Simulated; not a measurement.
**Geometry relaxation of C$_{2}$H$_{9}$AlClN**

- system: C$_{2}$H$_{9}$AlClN
- method: UKS B3LYP-D4/6-31G

The input holds or restrains some coordinates. It belongs to a series of runs on one base structure; here: pulled along the bonds that form and break, towards end B. Figures and captions count atoms from 1; the log counts them from 0 in places.

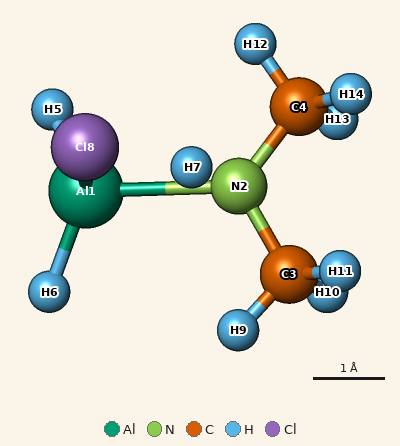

Figure 1. The structure as given in the input (ball-and-stick view, seen at a tilt; atoms are numbered from 1 in the order of the input). Sticks mark near contacts.

## Input
```yaml
crystal:
  periodic: [false, false, false]
  atoms:
    - { symbol: Al, position_ang: [-1.4865, 1.102, 0.8356] }
    - { symbol: "N", position_ang: [0.1364, -0.1199, -0.1061] }
    - { symbol: C, position_ang: [0.6461, -1.269, 0.6143] }
    - { symbol: C, position_ang: [0.3361, -0.1884, -1.5396] }
    - { symbol: H, position_ang: [-2.4942, 1.7146, -0.1527] }
    - { symbol: H, position_ang: [-1.9639, 0.5352, 2.1852] }
    - { symbol: H, position_ang: [0.7293, 0.9844, 0.355] }
    - { symbol: Cl, position_ang: [0.6463, 2.5611, 1.1285] }
    - { symbol: H, position_ang: [0.427, -1.1408, 1.6766] }
    - { symbol: H, position_ang: [0.154, -2.1825, 0.2664] }
    - { symbol: H, position_ang: [1.7266, -1.3854, 0.4816] }
    - { symbol: H, position_ang: [-0.0896, 0.7049, -1.9973] }
    - { symbol: H, position_ang: [-0.1678, -1.0677, -1.9528] }
    - { symbol: H, position_ang: [1.4001, -0.2485, -1.7948] }
magnetization:
  spin_polarized: true
basis:
  gaussian: { orbitals: "6-31G" }
hamiltonian:
  xc: b3lyp
  dispersion: d4
relax:
  f_tol: 0.15
  max_steps: 25
  restrain:
    - { distance: [0, 7], at: 2.23, k: 30.0 }
    - { distance: [6, 1], at: 1.02, k: 30.0 }
    - { distance: [0, 1], at: 3.22, k: 30.0 }
    - { distance: [6, 7], at: 2.63, k: 30.0 }
```

Launched with:
```bash
dft run input.yaml --threads 2 --pin off --max-ram 3072MiB --backend cpu --events-out ev --progress --plain --runs-dir out
```

## What the program printed
```
The last accepted step is kept in [file] (removed where the run ends without a failure and the disk answers)
Engine: dft, x86_64-unknown-linux-gnu
Functional definition: B3LYP
  parameter a0 = 0.2
  parameter ax = 0.72
  parameter ac = 0.81
  exchange = (1 - a0 - ax)*slater_x + ax*b88_x + a0*exact_x
  correlation = (1 - ac)*vwn_rpa_c + ac*lyp_c
1030 factors; integrals over basis functions are off by at most 1.5e-4 eV
mean field evaluation 1: about -22823.6538 eV, gradient 3.4e1 eV
mean field evaluation 2: about -22816.0776 eV, gradient 5.2e1 eV
mean field evaluation 4: about -22829.5027 eV, gradient 1.8e0 eV
mean field evaluation 8: about -22829.5109 eV, gradient 1.0e-1 eV
mean field -22829.51097036 eV, -838.9690537624 hartree, gradient 6.7e-5 eV, S^2 0.000000; 0 other end points of the search recorded, 0 dependent functions left out
the calculation of the forces begins
reference -22829.51124621 eV, -838.9690638998 hartree; 29, 29 occupied and 42, 42 virtual orbitals, 1030 factors
relax step   1: F+E_penalty+E_count = -22829.99533958 eV  Δ(F+E_penalty+E_count) = +0.000e0 eV  max|allowed force component| = 4.268e0 eV/Å  E_restraint = 29.38771803 eV  max|allowed force component, restraints' pulls added| = 3.430e1 eV/Å  Δτ_max = 0.0000 Å  (26 SCF iters, accepted)
  distance Al 0 - Cl 7 = 2.6007 Å
  distance H 6 - N 1 = 1.3355 Å
  distance Al 0 - N 1 = 2.2391 Å
  distance H 6 - Cl 7 = 1.7582 Å
these checks for a lower state are left out or cut short: starts, cluster_reference, orbital_swaps, neighbouring_geometries, increment
1030 factors; integrals over basis functions are off by at most 1.4e-4 eV
mean field evaluation 16: about -22829.7543 eV, gradient 4.9e-1 eV
mean field -22829.74863306 eV, -838.9777877057 hartree, gradient 8.5e-5 eV, S^2 0.000000; 0 other end points of the search recorded, 0 dependent functions left out
[... from here on the field's lines of each further geometry are left out, up to the last ...]
relax step   2: F+E_penalty+E_count = -22830.21635082 eV  Δ(F+E_penalty+E_count) = -2.210e-1 eV  max|allowed force component| = 5.653e0 eV/Å  E_restraint = 13.74691500 eV  max|allowed force component, restraints' pulls added| = 2.131e1 eV/Å  Δτ_max = 0.1949 Å  (30 SCF iters, accepted)
relax step   3: F+E_penalty+E_count = -22830.09305409 eV  Δ(F+E_penalty+E_count) = +1.233e-1 eV  max|allowed force component| = 3.636e0 eV/Å  E_restraint = 4.63902960 eV  max|allowed force component, restraints' pulls added| = 1.042e1 eV/Å  Δτ_max = 0.1946 Å  (28 SCF iters, accepted)
relax step   4: F+E_penalty+E_count = -22829.93018293 eV  Δ(F+E_penalty+E_count) = +1.629e-1 eV  max|allowed force component| = 3.319e0 eV/Å  E_restraint = 0.87335805 eV  max|allowed force component, restraints' pulls added| = 3.921e0 eV/Å  Δτ_max = 0.1949 Å  (28 SCF iters, accepted)
relax step   5: F+E_penalty+E_count = -22830.31910415 eV  Δ(F+E_penalty+E_count) = -3.889e-1 eV  max|allowed force component| = 1.227e0 eV/Å  E_restraint = 0.04025928 eV  max|allowed force component, restraints' pulls added| = 5.426e-1 eV/Å  Δτ_max = 0.1947 Å  (27 SCF iters, accepted)
relax step   6: F+E_penalty+E_count = -22830.40948145 eV  Δ(F+E_penalty+E_count) = -9.038e-2 eV  max|allowed force component| = 6.844e-1 eV/Å  E_restraint = 0.02261990 eV  max|allowed force component, restraints' pulls added| = 4.139e-1 eV/Å  Δτ_max = 0.1999 Å  (27 SCF iters, accepted)
relax step   7: F+E_penalty+E_count = -22830.45148986 eV  Δ(F+E_penalty+E_count) = -4.201e-2 eV  max|allowed force component| = 6.021e-1 eV/Å  E_restraint = 0.01136241 eV  max|allowed force component, restraints' pulls added| = 1.430e-1 eV/Å  Δτ_max = 0.1578 Å  (25 SCF iters, accepted)
relax step   8: F+E_penalty+E_count = -22830.43541352 eV  Δ(F+E_penalty+E_count) = +1.608e-2 eV  max|allowed force component| = 6.031e-1 eV/Å  E_restraint = 0.00820749 eV  max|allowed force component, restraints' pulls added| = 7.140e-1 eV/Å  Δτ_max = 0.1591 Å  (25 SCF iters, rejected (line search))
the calculation of the forces begins
reference -22830.05183415 eV, -838.9889301401 hartree; 29, 29 occupied and 42, 42 virtual orbitals, 1030 factors
relax step   9: F+E_penalty+E_count = -22830.45877925 eV  Δ(F+E_penalty+E_count) = -7.289e-3 eV  max|allowed force component| = 5.085e-1 eV/Å  E_restraint = 0.00846453 eV  max|allowed force component, restraints' pulls added| = 9.590e-2 eV/Å  Δτ_max = 0.0776 Å  (24 SCF iters, accepted)
```

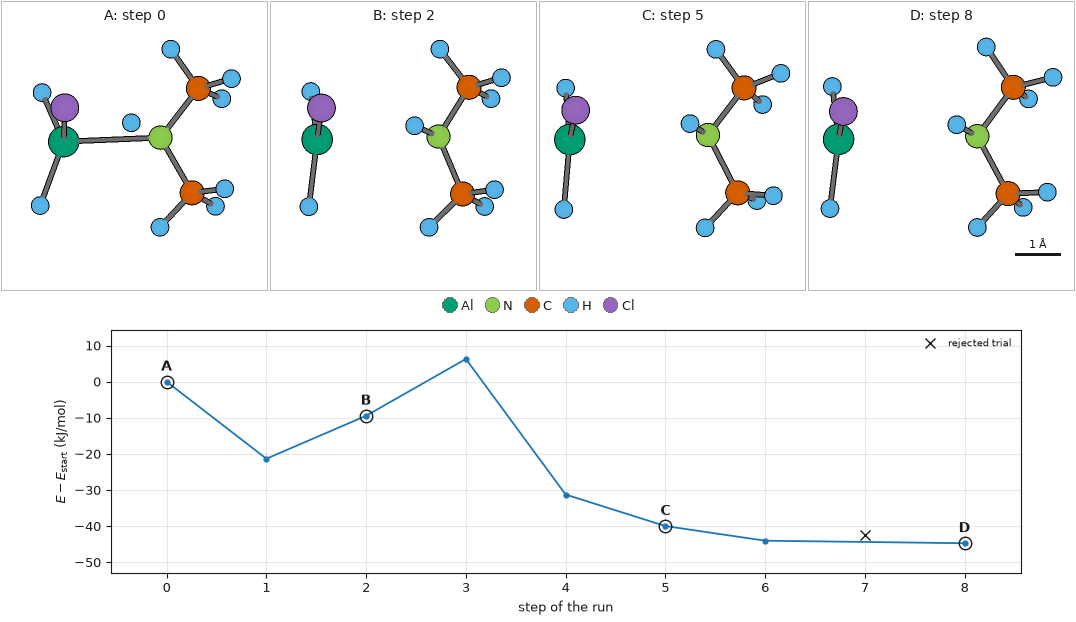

Figure 2. Frames of the restrained relaxation (ball-and-stick view, seen at a tilt) above the curves, on which the letters mark them (the first geometry is step 0 here and step 1 in the log).

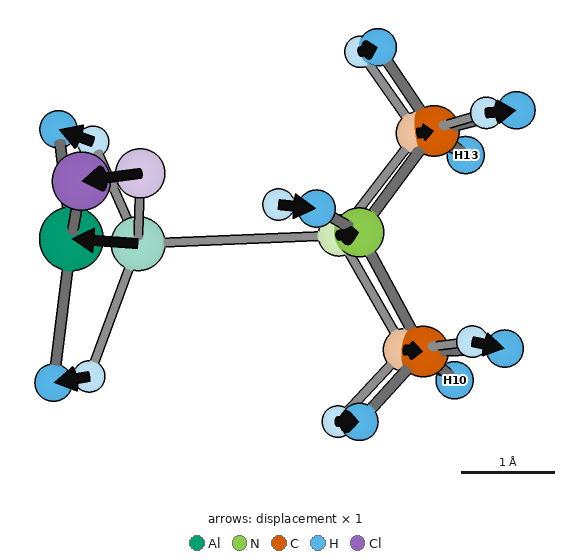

Figure 3. Start (faint) and end (solid) with the displacements as black arrows, at true length (ball-and-stick view, seen at a tilt). The two geometries are laid on each other by the best rigid fit. The energy falls by 44.7 kJ/mol in 8 geometry steps. The largest force component goes from 4.3 to 0.51 eV/Å. The line search rejected the trial step at point 7 (counted from 0) and went back. Al1 moves most after the best rigid fit: 0.73 Å. Largest moves by element: Al 0.73 Å, Cl 0.72 Å, H 0.42 Å, N 0.30 Å, C 0.22 Å. Distances before and after: Al1–N2 2.239 → 3.197 Å, Al1–Cl8 2.601 → 2.233 Å, N2–H7 1.336 → 1.019 Å, Al1–H5 1.539 → 1.590 Å. New bonds form: N2–H7 (1.34 → 1.02 Å). Bonds break: Al1–N2 (2.24 → 3.20 Å). Among the angles that change: H5–Al1–H6 120.4° → 128.3°, H6–Al1–Cl8 111.2° → 115.4°, H5–Al1–Cl8 112.7° → 115.3°. (Atoms are counted from 1 in the order of the input.)

```
  distance Al 0 - Cl 7 = 2.2330 Å
  distance H 6 - N 1 = 1.0188 Å
  distance Al 0 - N 1 = 3.1966 Å
  distance H 6 - Cl 7 = 2.6324 Å
1030 factors; integrals over basis functions are off by at most 1.5e-4 eV
mean field -22830.05154500 eV, -838.9889195138 hartree, gradient 4.3e-5 eV, S^2 0.000000; 1 other end points of the search recorded, 0 dependent functions left out
the calculation of the forces begins
reference -22830.05183415 eV, -838.9889301401 hartree; 29, 29 occupied and 42, 42 virtual orbitals, 1030 factors
Total energy: -22830.45906840 eV, -839.0038957228 hartree
Atom 0 at    -1.838273     1.652723     1.161926 Å, force     0.449560    -0.472843    -0.323581 eV/Å
Atom 1 at     0.426234    -0.171382    -0.165789 Å, force    -0.508521     0.393627     0.285486 eV/Å
Atom 2 at     0.818714    -1.387816     0.559305 Å, force    -0.003113    -0.092308     0.060219 eV/Å
Atom 3 at     0.466577    -0.280350    -1.630794 Å, force    -0.035690    -0.014168    -0.093028 eV/Å
Atom 4 at    -2.733024     2.045246    -0.093056 Å, force     0.004336    -0.005542    -0.006123 eV/Å
Atom 5 at    -2.230549     0.743208     2.405934 Å, force     0.000177    -0.003714     0.004871 eV/Å
Atom 6 at     0.922347     0.652712     0.169908 Å, force     0.056869    -0.041010    -0.024913 eV/Å
Atom 7 at     0.052877     2.818298     1.388099 Å, force     0.024519     0.130167     0.062278 eV/Å
Atom 8 at     0.722477    -1.222436     1.638309 Å, force     0.018706     0.003489    -0.095900 eV/Å
Atom 9 at     0.147983    -2.210386     0.279676 Å, force     0.048931     0.075339     0.028836 eV/Å
Atom 10 at     1.855690    -1.707405     0.344006 Å, force    -0.077441     0.019835    -0.006423 eV/Å
Atom 11 at     0.125345     0.658612    -2.079898 Å, force     0.039519    -0.058390     0.041903 eV/Å
Atom 12 at    -0.211359    -1.079714    -1.955718 Å, force     0.042305     0.068249     0.031765 eV/Å
Atom 13 at     1.474861    -0.511310    -2.022009 Å, force    -0.060157    -0.002732     0.034609 eV/Å
Dipole moment:    -0.068267    -0.575143    -0.269002 e Å
```

## Trajectory as extended XYZ (Å, eV, eV/Å), 9 frames, from step=1 to step=9
```
14
Properties=species:S:1:pos:R:3:forces:R:3 step=1 energy=-22829.99534
Al   -1.4865    1.1020    0.8356    1.7980  -0.4600  -0.6729
N     0.1364   -0.1199   -0.1061    0.1406   4.2682   2.2279
C     0.6461   -1.2690    0.6143   -0.0250  -0.5537   0.6373
C     0.3361   -0.1884   -1.5396   -0.2302   0.1334  -0.7464
H    -2.4942    1.7146   -0.1527   -0.3002   0.3740  -0.7207
H    -1.9639    0.5352    2.1852    0.0391  -0.3940   0.7497
H     0.7293    0.9844    0.3550   -0.8788  -3.0209  -1.3898
Cl    0.6463    2.5611    1.1285   -0.8204  -0.0194   0.1503
H     0.4270   -1.1408    1.6766    0.1293  -0.1540   0.0815
H     0.1540   -2.1825    0.2664   -0.0316  -0.1103   0.0169
H     1.7266   -1.3854    0.4816    0.1126  -0.0326  -0.0213
H    -0.0896    0.7049   -1.9973    0.0431   0.0369  -0.2014
H    -0.1678   -1.0677   -1.9528   -0.0571  -0.0479  -0.0805
H     1.4001   -0.2485   -1.7948    0.0807  -0.0197  -0.0306
14
Properties=species:S:1:pos:R:3:forces:R:3 step=2 energy=-22830.21635
Al   -1.5324    1.2537    0.9204    2.3014  -0.1199  -0.5353
N     0.2588   -0.1583   -0.1474   -1.7708   5.6534   3.4059
C     0.6571   -1.2858    0.6206    0.5999  -0.9191   0.2766
C     0.3435   -0.1923   -1.5606    0.4405  -0.2836  -1.1059
H    -2.5012    1.7220   -0.1617   -0.4680   0.4160  -0.8256
H    -1.9658    0.5316    2.1973   -0.0624  -0.4562   0.8595
H     0.7268    0.8091    0.2699   -0.6659  -2.8678  -1.3694
Cl    0.5555    2.6508    1.1890   -1.1619  -0.4312   0.0128
H     0.4279   -1.1410    1.6777    0.0643  -0.0308   0.0093
H     0.1532   -2.1857    0.2662   -0.0436  -0.1790   0.0359
H     1.7314   -1.3909    0.4839    0.4984  -0.6423   0.2998
H    -0.0894    0.7062   -1.9986    0.0196   0.0417  -0.0844
H    -0.1691   -1.0699   -1.9551   -0.0836  -0.0851  -0.1605
H     1.4035   -0.2494   -1.8016    0.3321  -0.0961  -0.8189
14
Properties=species:S:1:pos:R:3:forces:R:3 step=3 energy=-22830.09305
Al   -1.5728    1.4207    1.0118    1.9443  -0.2026  -0.4452
N     0.3508   -0.1927   -0.1798   -3.6359   3.4677   2.6530
C     0.6706   -1.3023    0.6224    0.7756  -1.1553   0.1030
C     0.3547   -0.1994   -1.5791    0.6235  -0.5243  -1.3035
H    -2.5080    1.7279   -0.1731   -0.3587   0.3896  -0.6135
H    -1.9668    0.5256    2.2091   -0.0392  -0.2670   0.6721
H     0.7524    0.6530    0.1880    0.5927   0.3783   0.0772
Cl    0.4440    2.7226    1.2454   -1.0710  -0.4443  -0.0141
H     0.4286   -1.1404    1.6756    0.0324   0.0264  -0.0708
H     0.1526   -2.1895    0.2668   -0.0274  -0.2983   0.0531
H     1.7422   -1.4071    0.4915    0.7452  -1.0807   0.5511
H    -0.0885    0.7055   -1.9980    0.0231  -0.0050   0.0021
H    -0.1704   -1.0718   -1.9586   -0.0866  -0.1451  -0.2747
H     1.4105   -0.2521   -1.8220    0.4820  -0.1393  -1.3898
14
Properties=species:S:1:pos:R:3:forces:R:3 step=4 energy=-22829.93018
Al   -1.6230    1.5846    1.1046    1.0464  -0.8482  -0.5796
N     0.3919   -0.2319   -0.2047   -3.3187   2.7256   2.0820
C     0.6910   -1.3346    0.6212    0.6523  -0.8405  -0.0527
C     0.3713   -0.2176   -1.6106    0.5731  -0.4595  -0.8398
H    -2.5144    1.7427   -0.1838   -0.1278   0.3970  -0.1659
H    -1.9663    0.5263    2.2260    0.0100   0.1212   0.3779
H     0.8116    0.5889    0.1474    0.7052   1.1758   0.4688
Cl    0.3209    2.7874    1.3008   -0.5729  -0.1147   0.0477
H     0.4310   -1.1436    1.6689    0.0521  -0.0284  -0.1561
H     0.1532   -2.2079    0.2703    0.0062  -0.4653   0.0689
H     1.7666   -1.4523    0.5122    0.6312  -1.1481   0.5847
H    -0.0857    0.6988   -1.9990    0.0648  -0.1206   0.0152
H    -0.1730   -1.0802   -1.9762   -0.0746  -0.2296  -0.4218
H     1.4247   -0.2605   -1.8773    0.3527  -0.1647  -1.4294
14
Properties=species:S:1:pos:R:3:forces:R:3 step=5 energy=-22830.31910
Al   -1.7379    1.6617    1.1669    0.6481  -0.9644  -0.5992
N     0.4317   -0.2078   -0.1968   -1.0735   1.2269   0.8332
C     0.7406   -1.3836    0.6234    0.4120   0.1161  -0.4640
C     0.4117   -0.2386   -1.6622    0.5426  -0.2415   0.2737
H    -2.5698    1.8658   -0.1730   -0.1080   0.2155   0.0939
H    -2.0027    0.6021    2.3250   -0.1044   0.1862   0.1323
H     0.9188    0.6197    0.1480   -0.0187  -0.1241  -0.0708
Cl    0.1447    2.8448    1.3606   -0.0500   0.1953   0.0973
H     0.4651   -1.1866    1.6640    0.0524   0.0290  -0.0403
H     0.1642   -2.2452    0.2826    0.0027  -0.0803  -0.0798
H     1.8213   -1.6152    0.5765   -0.1428  -0.3229   0.1140
H    -0.0593    0.6737   -2.0398    0.0534  -0.0076   0.0276
H    -0.1713   -1.0903   -2.0158    0.0045  -0.1102  -0.0225
H     1.4428   -0.3005   -2.0596   -0.2183  -0.1181  -0.2954
14
Properties=species:S:1:pos:R:3:forces:R:3 step=6 energy=-22830.40948
Al   -1.7980    1.6632    1.1794    0.5394  -0.6264  -0.4099
N     0.4663   -0.1292   -0.1644   -0.6844   0.3079   0.3005
C     0.7738   -1.3691    0.5487    0.0391  -0.0402   0.3970
C     0.4618   -0.2847   -1.6187   -0.0467   0.3016  -0.2632
H    -2.7049    1.9879   -0.0905    0.0079   0.0507   0.0608
H    -2.1419    0.7131    2.4141   -0.0097   0.0820  -0.0127
H     1.0176    0.6657    0.1543   -0.0247  -0.0376  -0.0255
Cl    0.0956    2.8325    1.3634   -0.0243   0.1946   0.0969
H     0.4999   -1.2637    1.6051    0.1163  -0.0639  -0.0585
H     0.1640   -2.1714    0.1167    0.0902  -0.0102   0.1218
H     1.8385   -1.6554    0.4832   -0.0784  -0.0999  -0.0212
H    -0.0247    0.5823   -2.0811    0.1073  -0.0740  -0.0342
H    -0.1233   -1.1786   -1.8650    0.0552   0.1035  -0.0993
H     1.4752   -0.3927   -2.0451   -0.0872  -0.0881  -0.0527
14
Properties=species:S:1:pos:R:3:forces:R:3 step=7 energy=-22830.45149
Al   -1.8215    1.6647    1.1653    0.4191  -0.4605  -0.3043
N     0.4173   -0.1803   -0.1691   -0.4773   0.6021   0.3900
C     0.8130   -1.3923    0.5570   -0.0269  -0.1254   0.0248
C     0.4653   -0.2847   -1.6317   -0.0488  -0.0533  -0.0965
H    -2.7263    2.0645   -0.0789    0.0039  -0.0094  -0.0236
H    -2.2110    0.7617    2.4142    0.0047  -0.0158   0.0072
H     0.9055    0.6485    0.1708    0.0327  -0.0813  -0.0372
Cl    0.0685    2.8331    1.3848    0.0331   0.1109   0.0502
H     0.6557   -1.2611    1.6303    0.0015   0.0807   0.0041
H     0.1835   -2.2241    0.2267   -0.0045  -0.0313   0.0081
H     1.8656   -1.6777    0.3945    0.0266  -0.0073  -0.0551
H     0.0644    0.6225   -2.0894    0.0125   0.0621   0.0491
H    -0.1612   -1.1230   -1.9492   -0.0214  -0.0289  -0.0261
H     1.4811   -0.4519   -2.0256    0.0448  -0.0427   0.0094
14
Properties=species:S:1:pos:R:3:forces:R:3 step=8 energy=-22830.43541 accepted=F
Al   -1.8676    1.6239    1.1469    0.5031  -0.4358  -0.3123
N     0.4686   -0.1562   -0.1611   -0.6031   0.2726   0.2303
C     0.8278   -1.3797    0.5737    0.0169  -0.2848  -0.0037
C     0.4652   -0.2627   -1.6292   -0.0275  -0.1905  -0.1890
H    -2.7533    2.0324   -0.1082   -0.0180  -0.0323  -0.0177
H    -2.2599    0.7193    2.3928   -0.0226  -0.0305   0.0012
H     1.0106    0.6437    0.1532    0.0210   0.0834   0.0501
Cl    0.0215    2.7792    1.3763    0.0790   0.2228   0.0996
H     0.7942   -1.1883    1.6589    0.0136  -0.0092  -0.3225
H     0.0971   -2.1780    0.3452    0.2440   0.2688   0.0621
H     1.8419   -1.7580    0.3118   -0.2798   0.0631   0.0760
H     0.1790    0.7041   -2.0706    0.0883  -0.2087   0.1336
H    -0.2783   -1.0159   -1.9479    0.2270   0.2213   0.1246
H     1.4533   -0.5638   -2.0419   -0.2416   0.0599   0.0677
14
Properties=species:S:1:pos:R:3:forces:R:3 step=9 energy=-22830.45878
Al   -1.8383    1.6527    1.1619    0.4496  -0.4728  -0.3236
N     0.4262   -0.1714   -0.1658   -0.5085   0.3936   0.2855
C     0.8187   -1.3878    0.5593   -0.0031  -0.0923   0.0602
C     0.4666   -0.2803   -1.6308   -0.0357  -0.0142  -0.0930
H    -2.7330    2.0452   -0.0931    0.0043  -0.0055  -0.0061
H    -2.2305    0.7432    2.4059    0.0002  -0.0037   0.0049
H     0.9223    0.6527    0.1699    0.0569  -0.0410  -0.0249
Cl    0.0529    2.8183    1.3881    0.0245   0.1302   0.0623
H     0.7225   -1.2224    1.6383    0.0187   0.0035  -0.0959
H     0.1480   -2.2104    0.2797    0.0489   0.0753   0.0288
H     1.8557   -1.7074    0.3440   -0.0774   0.0198  -0.0064
H     0.1253    0.6586   -2.0799    0.0395  -0.0584   0.0419
H    -0.2114   -1.0797   -1.9557    0.0423   0.0682   0.0318
H     1.4749   -0.5113   -2.0220   -0.0602  -0.0027   0.0346
```

## Key numbers

- outcome: converged under the restraints of the input
- total energy: −22830.4591 eV
- mean-field energy: −22830.0518 eV
- largest force (length of the vector) at the end, held atoms and coordinates included: 0.728 eV/Å
- hardware: 2 threads of AMD EPYC (Zen 4), 16 GiB of memory available, shared host
- wall time: 27 s (CPU time 52 s)
- peak memory: 0.28 GiB
